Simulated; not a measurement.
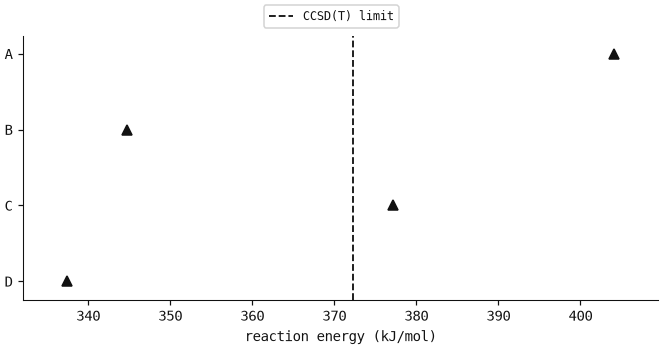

Electronic reaction energy of BSi₂NH₈ (B[SiH2]N[SiH3]) → BH₂ ([BH2]) [doublet] + Si₂NH₆ ([SiH2]N[SiH3]) [doublet] (SMILES in brackets) at several levels (functionals in def2-TZVPP unless a basis is named), isolated molecules at PBE0-D4 triple-zeta geometries, minima by their frequencies, no zero-point or thermal terms. The line is frozen-core CCSD(T) at the basis limit (MP2 extrapolated from triple and quadruple zeta, plus CCSD(T) less MP2 in a smaller set). No dispersion term is added to BLYP. The limit lies 9.5 kJ/mol from CCSD(T)/def2-TZVPP, so the line itself is uncertain by a part of that.

Question: The letters stand for BLYP, LDA (SPW92), r2SCANh-D4 and ωB97M-V. Which is which?

Answer: A: LDA (SPW92) (404.1 kJ/mol); B: r2SCANh-D4 (344.7 kJ/mol); C: ωB97M-V (377.1 kJ/mol); D: BLYP (337.4 kJ/mol).

Caveats: one conformer of each flexible molecule.
